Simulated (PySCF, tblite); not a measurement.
# Si₂₈H₄₀: electronic excitations, NMR shifts

Aim: compute the electronic excitations, NMR shifts of Si₂₈H₄₀.

Computed with tblite 0.8.0 and PySCF 2.14.0 and routines of our own; the level stands in each step. Atoms count from 0.

## 1. The system as given

68 atoms, charge 0, multiplicity 1; geometry from: force field, distance geometry or constructed start.

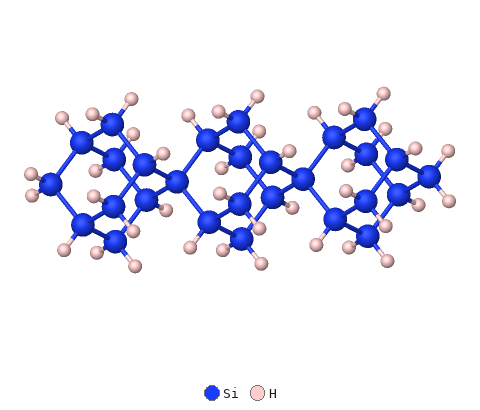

The starting geometry (silicon blue, hydrogen pink).

## 2. Geometry optimisation with GFN2-xTB

What the job is given:

```
{"job": {"kind": "relax", "xc": "GFN2-xTB", "basis": "xTB"}, "charge": 0, "multiplicity": 1}
Si    -1.352800    -1.359600    -1.359400
Si    -6.792000    -1.355200    -1.364700
Si     1.363000    -1.360100     1.358800
Si    -0.000700    -2.711100    -0.006200
Si    -4.074200    -1.359000     1.361200
Si    -5.434300    -2.716000    -0.002600
Si     1.357900     1.359500    -1.361100
Si     0.003400     0.002700    -2.714000
Si    -4.070500     1.355700    -1.358200
Si    -5.433800    -0.000800    -2.713900
Si    -1.359800     1.356600     1.355700
Si    -0.002500     2.713500    -0.000000
Si    -0.003400     0.000700     2.720500
Si    -2.713300    -0.000600    -0.002700
Si    -6.791000     1.362900     1.358000
Si    -5.432900     2.716100     0.006300
Si    -5.430600     0.001900     2.716400
Si    -8.147600    -0.003400    -0.001000
Si     4.072600    -1.356000    -1.355300
Si     6.791600    -1.356900     1.360500
Si     5.428700    -2.711700     0.001500
Si     6.787900     1.359300    -1.358000
Si     5.434400     0.004600    -2.708900
Si     8.142300    -0.004300    -0.001500
Si     4.073700     1.360400     1.358700
Si     5.424900     2.714600     0.002500
Si     5.431700     0.002300     2.714800
Si     2.714900     0.000600     0.001200
H     -2.188500    -2.188700    -2.191100
H     -7.619000    -2.188700    -2.185700
H      2.192700    -2.188500     2.188000
H      0.829500    -3.545600    -0.831200
H     -0.832400    -3.546800     0.829500
H     -3.239800    -2.190400     2.192800
H     -4.598400    -3.545100    -0.834700
H     -6.261900    -3.544700     0.828500
H      2.188300     2.189200    -2.193200
H      0.832300    -0.828900    -3.549500
H     -0.830300     0.827500    -3.547000
H     -3.246700     2.192500    -2.187900
H     -4.599700    -0.833700    -3.543100
H     -6.256500     0.825800    -3.543200
H     -2.184200     2.190100     2.185500
H     -0.828800     3.546400    -0.833200
H      0.827700     3.548600     0.833800
H     -0.833300    -0.829800     3.543500
H      0.833800     0.831500     3.546300
H     -7.620400     2.191700     2.191400
H     -6.260800     3.547300    -0.831200
H     -4.597700     3.547600     0.833400
H     -6.263300    -0.838700     3.550000
H     -4.593000     0.832700     3.546600
H     -8.978300    -0.831800     0.831500
H     -8.981300     0.829800    -0.834400
H      3.242600    -2.190000    -2.187600
H      7.619600    -2.186100     2.189700
H      6.269000    -3.552600    -0.833300
H      4.602300    -3.539300     0.830700
H      7.620200     2.188400    -2.185100
H      6.261500    -0.829400    -3.547900
H      4.595800     0.832300    -3.545400
H      8.981800    -0.831700    -0.833300
H      8.979600     0.832100     0.832200
H      3.241700     2.192600     2.190200
H      4.605300     3.550200    -0.829400
H      6.257500     3.548700     0.832700
H      4.602000    -0.828300     3.545700
H      6.264900     0.829700     3.552800
```

On the command line:

```
$ OMP_NUM_THREADS=4 python large_run.py task.json out
```

This one command runs all jobs of the session in turn.

The log of the run:

```text
step      E/eV     max force
  0   -1860.05430    1.154
  1   -1860.43616    0.517
  2   -1860.53714    0.156
  3   -1860.54821    0.150
  4   -1860.58413    0.239
  5   -1860.61882    0.318
  6   -1860.65349    0.259
  7   -1860.67175    0.163
  8   -1860.68329    0.134
  9   -1860.69385    0.125
 10   -1860.70212    0.132
 11   -1860.70747    0.139
 12   -1860.71139    0.105
 13   -1860.71452    0.065
 14   -1860.71680    0.076
 15   -1860.71818    0.062
 16   -1860.71902    0.041
 17   -1860.71976    0.040
 18   -1860.72056    0.047
 19   -1860.72134    0.059
 20   -1860.72203    0.055
 21   -1860.72256    0.035
 22   -1860.72294    0.037
 23   -1860.72324    0.034
 24   -1860.72352    0.031
 25   -1860.72382    0.037
 26   -1860.72416    0.033
 27   -1860.72452    0.036
 28   -1860.72485    0.037
 29   -1860.72510    0.032
 30   -1860.72528    0.023
 31   -1860.72540    0.017
```

The steps of the relaxation:

```csv
step,energy from step 0 (eV),largest force (eV/Å)
0,0.0000,1.1540
1,-0.3819,0.5164
2,-0.4828,0.1555
3,-0.4939,0.1488
4,-0.5298,0.2394
5,-0.5645,0.3182
6,-0.5992,0.2592
7,-0.6174,0.1635
8,-0.6290,0.1341
9,-0.6396,0.1247
11,-0.6532,0.1388
13,-0.6602,0.0653
14,-0.6625,0.0763
16,-0.6647,0.0414
18,-0.6663,0.0464
20,-0.6677,0.0553
21,-0.6683,0.0354
23,-0.6689,0.0345
25,-0.6695,0.0367
27,-0.6702,0.0357
28,-0.6706,0.0374
29,-0.6708,0.0316
30,-0.6710,0.0227
31,-0.6711,0.0162
```

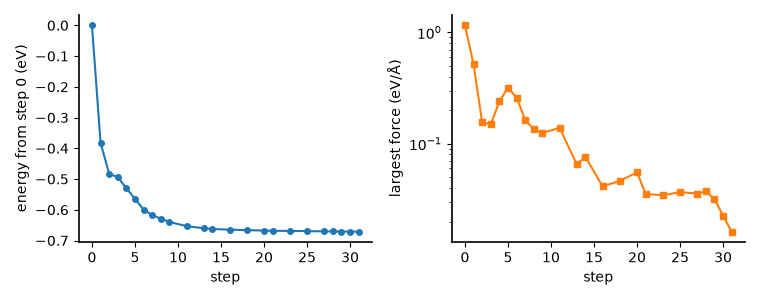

Energy and largest force along the relaxation.

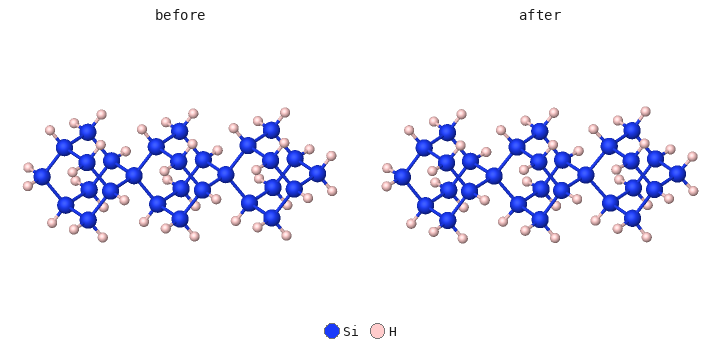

Before and after, at one scale.

Close pairs (by a distance rule), those that changed most:

| bond | before (Å) | after (Å) | change (Å) |
| --- | --- | --- | --- |
| Si1–H29 | 1.433 | 1.475 | +0.042 |
| Si2–H30 | 1.436 | 1.477 | +0.041 |
| Si10–H42 | 1.436 | 1.477 | +0.041 |
| Si8–H39 | 1.438 | 1.478 | +0.040 |
| Si19–H55 | 1.436 | 1.475 | +0.039 |
| Si9–H41 | 1.431 | 1.470 | +0.039 |
| Si6–H36 | 1.439 | 1.477 | +0.038 |
| Si21–H58 | 1.437 | 1.475 | +0.038 |

The final coordinates are the input of the step that follows.

## 3. Electronic excitations: TDDFT PBE0/6-31G*

What the job is given:

```
{"job": {"kind": "uv", "basis": "6-31G*", "grid": 1, "kgrid": 0, "vcut": 1.5, "nstates": 6, "ntriplets": 2, "tda": false, "delta": ["ip_vertical"], "pop": true, "xc": "PBE0"}, "charge": 0, "multiplicity": 1}
Si    -1.309813    -1.353675    -1.354957
Si    -6.807170    -1.365615    -1.366017
Si     1.311310    -1.353679     1.353313
Si     0.000537    -2.729239    -0.000619
Si    -4.135744    -1.341815     1.341069
Si    -5.461913    -2.712833    -0.007188
Si     1.311475     1.354368    -1.354254
Si     0.000822     0.000647    -2.730057
Si    -4.136376     1.341677    -1.341203
Si    -5.461961    -0.006989    -2.712621
Si    -1.310479     1.354276     1.353532
Si     0.000126     2.729852    -0.000690
Si    -0.000024     0.000085     2.728938
Si    -2.712588     0.000180    -0.000195
Si    -6.806790     1.365621     1.366629
Si    -5.462116     2.712542     0.007737
Si    -5.461402     0.006225     2.712532
Si    -8.133726    -0.000101     0.000732
Si     4.136949    -1.340437    -1.340800
Si     6.807669    -1.364451     1.366574
Si     5.462981    -2.711543     0.007694
Si     6.807117     1.367420    -1.364750
Si     5.462232     0.008299    -2.711761
Si     8.133750     0.001014     0.000343
Si     4.136311     1.342667     1.342363
Si     5.462222     2.714144    -0.005573
Si     5.462219    -0.005703     2.713415
Si     2.713737     0.000607     0.000338
H     -2.243833    -2.162914    -2.164222
H     -7.674561    -2.208928    -2.209418
H      2.245095    -2.163014     2.163112
H      0.864428    -3.640015    -0.763564
H     -0.863217    -3.640168     0.762558
H     -3.222051    -2.163102     2.161789
H     -4.602359    -3.597484    -0.804275
H     -6.279453    -3.651783     0.775176
H      2.245623     2.163944    -2.163101
H      0.864520    -0.762465    -3.641003
H     -0.862545     0.763911    -3.641129
H     -3.222882     2.163124    -2.162401
H     -4.601540    -0.803992    -3.596241
H     -6.279060     0.774702    -3.652132
H     -2.244633     2.163334     2.162741
H     -0.863950     3.640432    -0.763955
H      0.863456     3.641610     0.762058
H     -0.863663    -0.763256     3.639960
H      0.863243     0.762903     3.640752
H     -7.673860     2.208741     2.210612
H     -6.279814     3.651746    -0.773851
H     -4.602472     3.597234     0.804285
H     -6.278645    -0.775835     3.651745
H     -4.602116     0.802475     3.597854
H     -9.048422    -0.813590     0.813893
H     -9.048603     0.813496    -0.812130
H      3.223705    -2.161877    -2.162104
H      7.674712    -2.207850     2.210344
H      6.280598    -3.650640    -0.774243
H      4.603482    -3.596648     0.803870
H      7.674001     2.211199    -2.208433
H      6.279936    -0.772944    -3.651171
H      4.602170     0.804997    -3.595853
H      9.047586    -0.812485    -0.813301
H      9.048977     0.813761     0.813144
H      3.222297     2.163316     2.163299
H      4.602859     3.599822    -0.801341
H      6.280357     3.652111     0.777058
H      4.603011    -0.801903     3.598904
H      6.279645     0.776789     3.652179
```

Level: TDDFT PBE0/6-31G*, vertical, gas phase, core orbitals frozen in the response, virtual orbitals cut by energy.

The log of the run:

```text
start: PBE on a coarse grid of 65998 points
cycle   1  E = -8125.9625898083  dE =  1.351e+00  |g| = 3.233e-01  |ddm| = 8.059e+00
cycle   2  E = -8125.9851466345  dE = -2.256e-02  |g| = 2.067e-01  |ddm| = 9.717e-01
cycle   3  E = -8125.9907906091  dE = -5.644e-03  |g| = 1.727e-01  |ddm| = 8.092e-01
cycle   4  E = -8126.0027230521  dE = -1.193e-02  |g| = 2.674e-02  |ddm| = 3.984e-01
cycle   5  E = -8126.0029620698  dE = -2.390e-04  |g| = 1.246e-02  |ddm| = 8.328e-02
cycle   6  E = -8126.0030294636  dE = -6.739e-05  |g| = 2.486e-03  |ddm| = 2.948e-02
final grid: 254070 points
cycle   7  E = -8126.2775663749  dE = -1.839e-02  |g| = 3.677e-02  |ddm| = 5.888e-01
cycle   8  E = -8126.2773563911  dE =  2.100e-04  |g| = 4.289e-02  |ddm| = 2.013e-01
cycle   9  E = -8126.2780758779  dE = -7.195e-04  |g| = 8.590e-03  |ddm| = 1.137e-01
cycle  10  E = -8126.2780973386  dE = -2.146e-05  |g| = 3.801e-03  |ddm| = 2.347e-02
cycle  11  E = -8126.2781093309  dE = -1.199e-05  |g| = 5.746e-04  |ddm| = 8.740e-03
cycle  12  E = -8126.2781107602  dE = -1.429e-06  |g| = 3.968e-04  |ddm| = 2.093e-03
cycle  13  E = -8126.2781053947  dE =  5.366e-06  |g| = 5.305e-05  |ddm| = 9.395e-04
converged SCF energy = -8126.2781053947
Vertical ionisation energy (delta-SCF) = 8.1672 eV   <S^2> = 0.753

Static polarisability (au): isotropic 773.305, principal 647.533 647.564 1024.818

Singlet excitations
state   eV       nm        f      main configurations
  1   5.0367    246.2   0.00000   H-1->L+1 0.41, H->L+2 0.41
  2   5.0831    243.9   0.02339   H->L 0.81, H-2->L+3 0.11
  3   5.0835    243.9   0.02350   H-1->L 0.82, H-3->L+3 0.11
  4   5.1202    242.1   0.00000   H-2->L+2 0.33, H-3->L+1 0.32, H->L+1 0.10
  5   5.1277    241.8   0.00000   H->L+1 0.44, H-1->L+2 0.40
  6   5.1368    241.4   0.00160   H-2->L 0.59, H->L+3 0.30

Triplet excitations (Tamm-Dancoff, eV): 4.7017 4.7160
```

Run time: 14 min. Hardware: 4 threads of Arm Neoverse N1, shared host; peak memory 4 GiB.

The orbitals next to the gap, with their largest atomic shares:

| orbital | eV | atoms |
| --- | --- | --- |
| HOMO−4 | -7.49 | Si13 15 %, Si27 10 %, Si4 7 % |
| HOMO−3 | -7.36 | Si13 9 %, Si27 9 %, Si11 7 % |
| HOMO−2 | -7.36 | Si27 9 %, Si13 9 %, Si12 7 % |
| HOMO−1 | -7.27 | Si27 10 %, Si13 9 %, Si6 6 % |
| HOMO | -7.27 | Si13 10 %, Si27 9 %, Si0 6 % |
| LUMO | -1.33 | Si10 7 %, Si2 7 %, Si0 7 % |
| LUMO+1 | -1.31 | Si13 11 %, Si27 10 %, Si11 8 % |
| LUMO+2 | -1.31 | Si27 11 %, Si13 10 %, Si7 8 % |
| LUMO+3 | -1.18 | Si27 8 %, Si13 8 %, Si18 6 % |

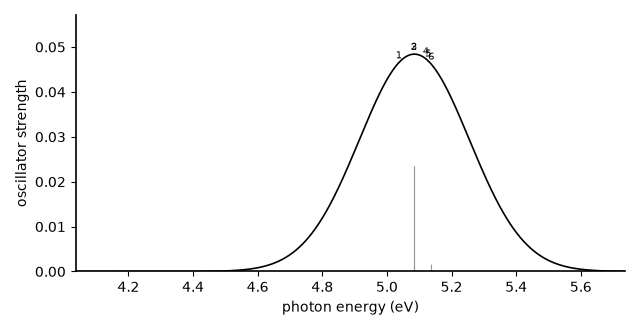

Absorption spectrum from the 6 singlet states computed; above the last one it falls off for lack of states. Lines are broadened to a width of 0.40 eV (Gaussian).

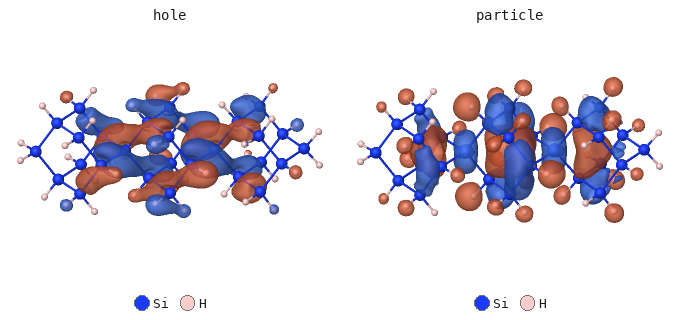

Leading natural transition orbitals of singlet state 3: the electron leaves the hole (left) for the particle orbital (right).

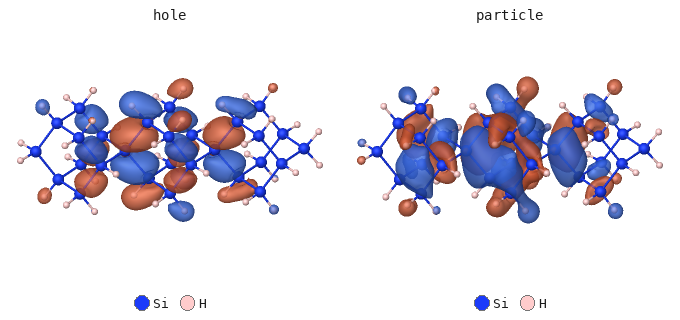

Leading natural transition orbitals of singlet state 1: the electron leaves the hole (left) for the particle orbital (right).

Further results of this job:

```
           property  computed
  dipole moment (D)      0.01
polarisability (Å³)    114.59
 HOMO–LUMO gap (eV)      5.95
      −ε(HOMO) (eV)      7.27
```

The fields below are evaluated on a grid from the run's orbitals.

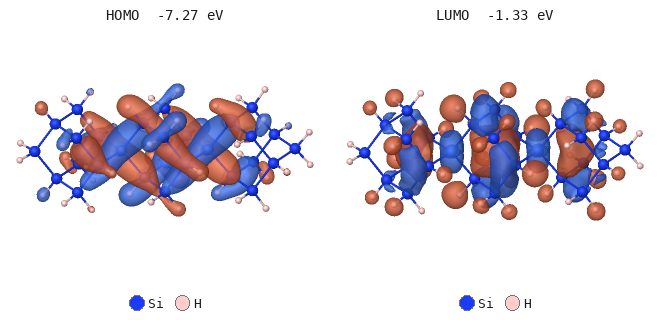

PBE0/6-31G* orbitals near the gap, drawn at the value that encloses 70 % of each; the two colours are the two signs.

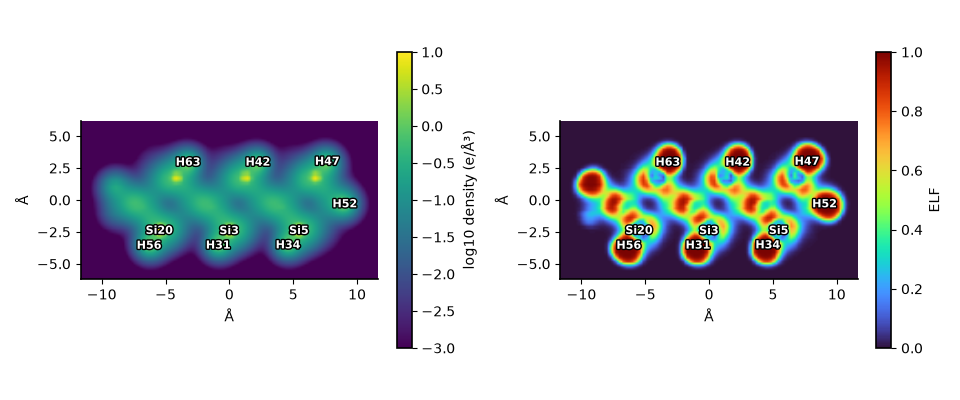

Density (left) and ELF (right) in a plane through or near 10 of the atoms.

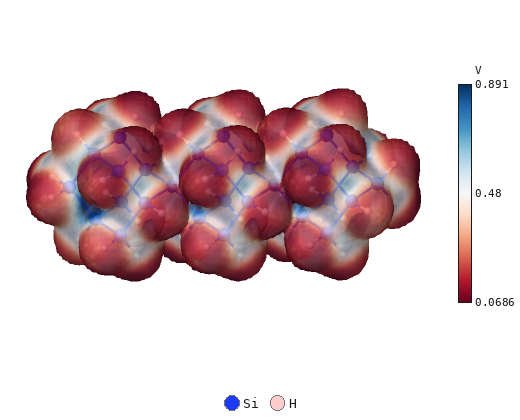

Electrostatic potential on the surface of density 0.002 e/bohr³; red is low, blue high. It runs from 0.07 to 0.89 V.

[end of part 1 of 2]
